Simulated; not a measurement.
# Run report: ThRhC$_{2}$, geometry relaxation (part 1 of 2)

The run: geometry relaxation of ThRhC$_{2}$ (4 atoms in the cell). Method and program: DFT PBEsol, scalar-relativistic, plane waves, PAW, no spin polarisation.

The structure was built on a prototype by a generator; it need not be a known phase. It belongs to a series of runs on one base structure; here: volume 14.483 Å³/atom. Figures and captions count atoms from 1; the log counts them from 0 in places.

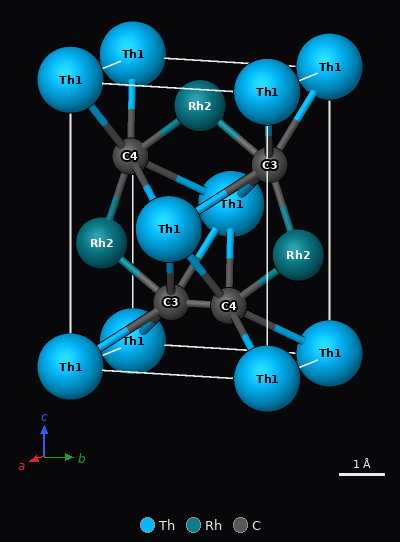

Figure 1. The structure as given in the input (ball-and-stick view of the cell 2 times as large as that of the calculation, set on its symmetry axes, seen slightly off an axis; atoms are numbered from 1 in the order of the input).

### Input file
```yaml
crystal:
  lattice:
    - [3.8199287809, 0.0, 0.0]
    - [0.0, 2.3472918675, 3.2304362098]
    - [0.0, -2.3472918675, 3.2304362098]
  atoms:
    - { symbol: Th, position: [0.0, 0.0063616215, 0.0063616215] }
    - { symbol: Rh, position: [0.5, 0.3930647927, 0.3930647927] }
    - { symbol: C, position: [0.5, 0.5555855175, 0.8477880682] }
    - { symbol: C, position: [0.5, 0.8477880682, 0.5555855175] }
basis:
  ecutwfc: 420
  ecutrho_ratio: 4
kpoints:
  mp_grid: { grid: [4, 6, 6] }
hamiltonian:
  xc: pbesol
scf:
  occupations: { method: gaussian, width: 0.05 }
output:
  forces: true
  stress: true
  eigenvalues: true
relax:
  f_tol: 0.04
  max_steps: 40
  cell: { stress_tol: 0.4, fix: [volume] }
```

Hardware: 4 threads of Arm Neoverse V2, 24 GiB of memory available, shared host.

Command:
```bash
dft run input.yaml --threads 4 --pin off --max-ram 4096MiB --backend cpu --events-out ev --progress --plain --runs-dir out
```

### The program's output
```
Engine: dft, aarch64-unknown-linux-gnu
Pseudopotentials: kind: paw
Pseudopotential: Th, paw, valence charge 12, recommended cutoff 420 eV (normal), Th.paw
Pseudopotential: Rh, paw, valence charge 17, recommended cutoff 420 eV (normal), Rh.paw
Pseudopotential: C, paw, valence charge 4, recommended cutoff 420 eV (normal), C.paw
Functional definition: PBEsol
  exchange = pbesol_x
  correlation = pbesol_c
Crystal: 4 atoms, lattice volume = 57.931 Å³
Basis set: ecut = 420 eV, 1129 PW (Γ), exchange–correlation on 54×54×54 points (8 copies of the dense FFT grid, shifted against one another)
Bands: 23, of which v1, the nominal top of the filled ones, is band 19 counted from 1 (18 counted from 0)
Symmetry: 4 space group operations
Space group: Amm2 (ITA 38), of the structure as read, at distance tolerance 3.9e-5 Å
k-points: 39 of 144 (time reversal used)
Non-local potential: Th, projectors of the file, l = 0: 3, l = 1: 2, l = 2: 2, l = 3: 3
Non-local potential: Rh, projectors of the file, l = 0: 3, l = 1: 2, l = 2: 2, l = 3: 1
Non-local potential: C, projectors of the file, l = 0: 2, l = 1: 2, l = 2: 1
PAW form: soft (Blöchl's): semilocal exchange-correlation on the pseudo side does not see the compensation charge
PAW frozen core: Th, regenerated for the run's functional, and the local potential with it (the file was generated under x = pbe(κ = 0.804, μ = 0.2195149727645171), c = pbe(β = 0.06672455060314922))
PAW frozen core: Rh, regenerated for the run's functional, and the local potential with it (the file was generated under x = pbe(κ = 0.804, μ = 0.2195149727645171), c = pbe(β = 0.06672455060314922))
PAW frozen core: C, regenerated for the run's functional, and the local potential with it (the file was generated under x = pbe(κ = 0.804, μ = 0.2195149727645171), c = pbe(β = 0.06672455060314922))
PAW one-centre angular grid: Th, 590 points (default); XC on 64 Gauss nodes
PAW one-centre angular grid: Rh, 590 points (default); XC on 64 Gauss nodes
PAW one-centre angular grid: C, 110 points (default); XC on 64 Gauss nodes
Initial density: superposition of atomic densities (neutral atoms: chi_scale 0, normalization atom), corrected by the library's trained network
Initial wavefunctions: pseudopotential atomic-orbital guess
Functional: x = pbesol(κ = 0.804, μ = 0.12345679012345678), c = pbesol(β = 0.046)
SCF iter   1: F=—  HF=-19889.552459 eV  |F-HF|=—  |Δ(HF+E_count)|=         —  Δρ=1.00e-2  dr2=6.78e-2  ethr=1.77e-3  ⟨swp⟩=4.1  Hψ=3443  notcnv=0
preconditioner: auto → Kerker (q_TF=auto, 2.532 Å⁻¹)  [metal: Δε(μ)=0.041 eV  Ē_g=9.502 eV  σ=0.050 eV  W_gap=0.43  n_scr=16 (ndim 8)  ℏωp=25.4 eV  f_vac=0.000  D(μ)=1.42/eV (n_scr^D=8)]
SCF iter   2: F=—  HF=-19889.541823 eV  |F-HF|=—  |Δ(HF+E_count)|=   1.06e-2  Δρ=4.43e-3  dr2=1.33e-2  ethr=1.83e-4  ⟨swp⟩=2.6  Hψ=1702  notcnv=0  defer=7
SCF iter   3: F=—  HF=-19889.539495 eV  |F-HF|=—  |Δ(HF+E_count)|=   2.33e-3  Δρ=2.27e-3  dr2=4.03e-3  ethr=3.60e-5  ⟨swp⟩=2.0  Hψ=1362  notcnv=0  defer=7
SCF iter   4: F=—  HF=-19889.538779 eV  |F-HF|=—  |Δ(HF+E_count)|=   7.16e-4  Δρ=8.64e-4  dr2=8.69e-4  ethr=1.09e-5  ⟨swp⟩=2.0  Hψ=1096  notcnv=0  defer=7
SCF iter   5: F=—  HF=-19889.538535 eV  |F-HF|=—  |Δ(HF+E_count)|=   2.44e-4  Δρ=2.47e-4  dr2=5.50e-5  ethr=2.35e-6  ⟨swp⟩=2.5  Hψ=1332  notcnv=0  defer=7
SCF iter   6: F=—  HF=-19889.538506 eV  |F-HF|=—  |Δ(HF+E_count)|=   2.88e-5  Δρ=5.48e-5  dr2=2.27e-6  ethr=1.49e-7  ⟨swp⟩=2.3  Hψ=1335  notcnv=0  defer=7
SCF iter   7: F=—  HF=-19889.538506 eV  |F-HF|=—  |Δ(HF+E_count)|=   1.15e-7  Δρ=1.45e-5  dr2=1.71e-7  ethr=6.15e-9  ⟨swp⟩=2.1  Hψ=1316  notcnv=0  defer=7
SCF iter   8: F=-19889.538506 eV  HF=-19889.538506 eV  |F-HF|=6.18e-9  |Δ(HF+E_count)|=   2.07e-9  Δρ=4.44e-6  dr2=1.84e-8  ethr=2.70e-10  ⟨swp⟩=6.9  Hψ=4006  notcnv=0
SCF 1 converged in 8 iterations: F = -19889.538506 eV  dr2 = 1.84e-8
  greatest PAW one-centre occupation: 1.000 electrons in one spin orbital (limit 2), on the Rh atom at site 1 (counted from 0), in its partial waves of l = 0
relax step   1: F+E_penalty+E_count = -19889.53850594 eV  Δ(F+E_penalty+E_count) = +0.000e0 eV  max|allowed force component| = 6.706e-1 eV/Å  Δτ_max = 0.0000 Å  P = -2.585 GPa  Ω = 57.931 Å³  fix = [volume]  reactions: volume -2.585 GPa  (8 SCF iters, dr2 threshold 1.00e-7 eV, accepted)
Basis set: ecut = 420 eV, 1109 PW (Γ), exchange–correlation on 54×54×54 points (8 copies of the dense FFT grid, shifted against one another)
Initial density: handed on by an earlier stage of this run
Initial wavefunctions: those handed on with the density
iter 1 solved again at ethr=1.13e-5 eV; its pass at ethr=3.10e-3 eV (dr2=4.17e-3 eV) is discarded
SCF iter   1: F=—  HF=-19889.552238 eV  |F-HF|=—  |Δ(HF+E_count)|=         —  Δρ=3.14e-3  dr2=4.26e-3  ethr=1.13e-5  ⟨swp⟩=1.9  Hψ=6100  notcnv=0
preconditioner: auto → Kerker (q_TF=auto, 2.532 Å⁻¹)  [metal: Δε(μ)=0.006 eV  Ē_g=9.502 eV  σ=0.050 eV  W_gap=0.07  n_scr=16 (ndim 8)  ℏωp=25.4 eV  f_vac=0.000  D(μ)=2.05/eV (n_scr^D=16)]
SCF iter   2: F=—  HF=-19889.551326 eV  |F-HF|=—  |Δ(HF+E_count)|=   9.12e-4  Δρ=1.55e-3  dr2=8.60e-4  ethr=1.13e-5  ⟨swp⟩=2.1  Hψ=1154  notcnv=0
SCF iter   3: F=—  HF=-19889.551067 eV  |F-HF|=—  |Δ(HF+E_count)|=   2.59e-4  Δρ=2.96e-4  dr2=4.69e-5  ethr=2.32e-6  ⟨swp⟩=2.0  Hψ=1276  notcnv=0
SCF iter   4: F=—  HF=-19889.551053 eV  |F-HF|=—  |Δ(HF+E_count)|=   1.44e-5  Δρ=1.91e-4  dr2=3.51e-5  ethr=1.27e-7  ⟨swp⟩=2.6  Hψ=1478  notcnv=0
SCF iter   5: F=—  HF=-19889.551048 eV  |F-HF|=—  |Δ(HF+E_count)|=   4.23e-6  Δρ=5.76e-5  dr2=2.04e-6  ethr=9.49e-8  ⟨swp⟩=2.0  Hψ=1151  notcnv=0
SCF iter   6: F=-19889.551048 eV  HF=-19889.551048 eV  |F-HF|=2.59e-8  |Δ(HF+E_count)|=   3.39e-7  Δρ=1.20e-5  dr2=1.16e-7  ethr=1.08e-9  ⟨swp⟩=6.2  Hψ=4046  notcnv=0
SCF 2 converged in 6 iterations: F = -19889.551048 eV  dr2 = 1.16e-7
relax step   2: F+E_penalty+E_count = -19889.55104797 eV  Δ(F+E_penalty+E_count) = -1.254e-2 eV  max|allowed force component| = 3.209e-1 eV/Å  Δτ_max = 0.0034 Å  P = -4.102 GPa  Ω = 57.931 Å³  energy of the carried Pulay correction = -1.371e-17 eV  fix = [volume]  reactions: volume -4.102 GPa  (6 SCF iters, dr2 threshold 4.00e-7 eV, accepted)
Basis set: ecut = 420 eV, 1125 PW (Γ), exchange–correlation on 54×54×54 points (8 copies of the dense FFT grid, shifted against one another)
iter 1 solved again at ethr=3.33e-6 eV; its pass at ethr=3.10e-3 eV (dr2=1.23e-3 eV) is discarded
SCF iter   1: F=—  HF=-19889.553704 eV  |F-HF|=—  |Δ(HF+E_count)|=         —  Δρ=1.70e-3  dr2=1.20e-3  ethr=3.33e-6  ⟨swp⟩=2.6  Hψ=5862  notcnv=0
preconditioner: auto → Kerker (q_TF=auto, 2.532 Å⁻¹)  [metal: Δε(μ)=0.038 eV  Ē_g=9.514 eV  σ=0.050 eV  W_gap=0.40  n_scr=16 (ndim 8)  ℏωp=25.4 eV  f_vac=0.000  D(μ)=1.23/eV (n_scr^D=8)]
SCF iter   2: F=—  HF=-19889.553440 eV  |F-HF|=—  |Δ(HF+E_count)|=   2.64e-4  Δρ=9.32e-4  dr2=4.07e-4  ethr=3.23e-6  ⟨swp⟩=1.1  Hψ=929  notcnv=0
SCF iter   3: F=—  HF=-19889.553316 eV  |F-HF|=—  |Δ(HF+E_count)|=   1.25e-4  Δρ=4.85e-4  dr2=2.16e-4  ethr=1.10e-6  ⟨swp⟩=2.0  Hψ=1312  notcnv=0
SCF iter   4: F=—  HF=-19889.553279 eV  |F-HF|=—  |Δ(HF+E_count)|=   3.61e-5  Δρ=1.10e-4  dr2=9.48e-6  ethr=5.83e-7  ⟨swp⟩=2.0  Hψ=1160  notcnv=0
SCF iter   5: F=—  HF=-19889.553277 eV  |F-HF|=—  |Δ(HF+E_count)|=   2.22e-6  Δρ=4.42e-5  dr2=1.03e-6  ethr=2.56e-8  ⟨swp⟩=2.0  Hψ=1425  notcnv=0
SCF iter   6: F=-19889.553277 eV  HF=-19889.553277 eV  |F-HF|=1.64e-8  |Δ(HF+E_count)|=   1.59e-7  Δρ=8.45e-6  dr2=5.83e-8  ethr=1.08e-9  ⟨swp⟩=6.1  Hψ=3846  notcnv=0
SCF 3 converged in 6 iterations: F = -19889.553277 eV  dr2 = 5.83e-8
relax step   3: F+E_penalty+E_count = -19889.55327703 eV  Δ(F+E_penalty+E_count) = -2.229e-3 eV  max|allowed force component| = 1.834e-1 eV/Å  Δτ_max = 0.0145 Å  P = -4.160 GPa  Ω = 57.931 Å³  fix = [volume]  reactions: volume -4.160 GPa  (6 SCF iters, dr2 threshold 4.00e-7 eV, accepted)
iter 1 solved again at ethr=2.27e-6 eV; its pass at ethr=3.10e-3 eV (dr2=8.40e-4 eV) is discarded
SCF iter   1: F=—  HF=-19889.554566 eV  |F-HF|=—  |Δ(HF+E_count)|=         —  Δρ=1.34e-3  dr2=8.97e-4  ethr=2.27e-6  ⟨swp⟩=2.8  Hψ=5864  notcnv=0
preconditioner: auto → none  [insulator: Δε(μ)=0.059 eV  Ē_g=9.509 eV  σ=0.050 eV  W_gap=0.59  n_scr=16 (ndim 8)  ℏωp=25.4 eV  f_vac=0.000  D(μ)=0.98/eV (n_scr^D=6)  ε∞_Penn≈8.1]
SCF iter   2: F=—  HF=-19889.554289 eV  |F-HF|=—  |Δ(HF+E_count)|=   2.77e-4  Δρ=4.89e-4  dr2=1.02e-4  ethr=2.27e-6  ⟨swp⟩=2.0  Hψ=1317  notcnv=0
SCF iter   3: F=—  HF=-19889.554258 eV  |F-HF|=—  |Δ(HF+E_count)|=   3.15e-5  Δρ=2.14e-4  dr2=1.91e-5  ethr=2.75e-7  ⟨swp⟩=2.0  Hψ=1299  notcnv=0
SCF iter   4: F=—  HF=-19889.554255 eV  |F-HF|=—  |Δ(HF+E_count)|=   3.22e-6  Δρ=5.66e-5  dr2=9.00e-7  ethr=5.17e-8  ⟨swp⟩=2.0  Hψ=1307  notcnv=0
iter 5 did not close the SCF: its close was put off for the readings that it lacked (scf_convergence_deferred on its scf_iter line)
SCF iter   5: F=-19889.554255 eV  HF=-19889.554255 eV  |F-HF|=2.10e-8  |Δ(HF+E_count)|=   1.24e-8  Δρ=1.47e-5  dr2=6.54e-8  ethr=2.43e-9  ⟨swp⟩=2.0  Hψ=1268  notcnv=0
SCF iter   6: F=-19889.554255 eV  HF=-19889.554255 eV  |F-HF|=3.97e-10  |Δ(HF+E_count)|=   3.52e-9  Δρ=3.18e-6  dr2=1.80e-9  ethr=1.77e-10  ⟨swp⟩=3.1  Hψ=3167  notcnv=0
SCF 4 converged in 6 iterations: F = -19889.554255 eV  dr2 = 1.80e-9
relax step   4: F+E_penalty+E_count = -19889.55425458 eV  Δ(F+E_penalty+E_count) = -9.776e-4 eV  max|allowed force component| = 6.706e-2 eV/Å  Δτ_max = 0.0056 Å  P = -4.270 GPa  Ω = 57.931 Å³  fix = [volume]  reactions: volume -4.270 GPa  (6 SCF iters, dr2 threshold 4.00e-7 eV, accepted)
iter 1 solved again at ethr=6.08e-8 eV; its pass at ethr=3.10e-3 eV (dr2=2.25e-5 eV) is discarded
SCF iter   1: F=—  HF=-19889.554383 eV  |F-HF|=—  |Δ(HF+E_count)|=         —  Δρ=3.29e-4  dr2=2.08e-5  ethr=6.08e-8  ⟨swp⟩=2.1  Hψ=5354  notcnv=0
preconditioner: auto → none  [insulator: Δε(μ)=0.064 eV  Ē_g=9.513 eV  σ=0.050 eV  W_gap=0.63  n_scr=16 (ndim 8)  ℏωp=25.4 eV  f_vac=0.000  D(μ)=0.91/eV (n_scr^D=6)  ε∞_Penn≈8.1]
SCF iter   2: F=—  HF=-19889.554371 eV  |F-HF|=—  |Δ(HF+E_count)|=   1.22e-5  Δρ=1.50e-4  dr2=3.44e-6  ethr=5.63e-8  ⟨swp⟩=2.0  Hψ=1277  notcnv=0
SCF iter   3: F=—  HF=-19889.554371 eV  |F-HF|=—  |Δ(HF+E_count)|=   3.92e-7  Δρ=6.63e-5  dr2=8.42e-7  ethr=9.31e-9  ⟨swp⟩=2.0  Hψ=1280  notcnv=0
iter 4 did not close the SCF: its close was put off for the readings that it lacked (scf_convergence_deferred on its scf_iter line)
SCF iter   4: F=-19889.554370 eV  HF=-19889.554370 eV  |F-HF|=1.12e-8  |Δ(HF+E_count)|=   7.86e-8  Δρ=1.17e-5  dr2=2.57e-8  ethr=2.28e-9  ⟨swp⟩=2.0  Hψ=1268  notcnv=0
iter 5 did not close the SCF: its close was put off for the readings that it lacked (scf_convergence_deferred on its scf_iter line)
SCF iter   5: F=-19889.554370 eV  HF=-19889.554370 eV  |F-HF|=2.56e-9  |Δ(HF+E_count)|=   1.37e-9  Δρ=2.89e-6  dr2=3.57e-9  ethr=6.95e-11  ⟨swp⟩=2.1  Hψ=1282  notcnv=0
SCF iter   6: F=-19889.554370 eV  HF=-19889.554370 eV  |F-HF|=3.64e-12  |Δ(HF+E_count)|=  3.57e-10  Δρ=5.85e-7  dr2=4.96e-11  ethr=9.64e-12  ⟨swp⟩=1.8  Hψ=2415  notcnv=0
SCF 5 converged in 6 iterations: F = -19889.554370 eV  dr2 = 4.96e-11
relax step   5: F+E_penalty+E_count = -19889.55437046 eV  Δ(F+E_penalty+E_count) = -1.159e-4 eV  max|allowed force component| = 2.138e-2 eV/Å  Δτ_max = 0.0019 Å  P = -4.274 GPa  Ω = 57.931 Å³  energy of the carried Pulay correction = +2.742e-17 eV  fix = [volume]  reactions: volume -4.274 GPa  (6 SCF iters, dr2 threshold 2.81e-7 eV, accepted)
Initial wavefunctions: pseudopotential atomic-orbital guess (no wavefunctions were taken with the density)
iter 1 solved again at ethr=1.31e-7 eV; its pass at ethr=3.10e-3 eV (dr2=4.83e-5 eV) is discarded
```

Run time: the PBEsol fixed-volume relaxation behind this (4 atoms in its input) took 9.2 s on 4 threads of Arm Neoverse V2. The machine was shared, and the program was a development build.
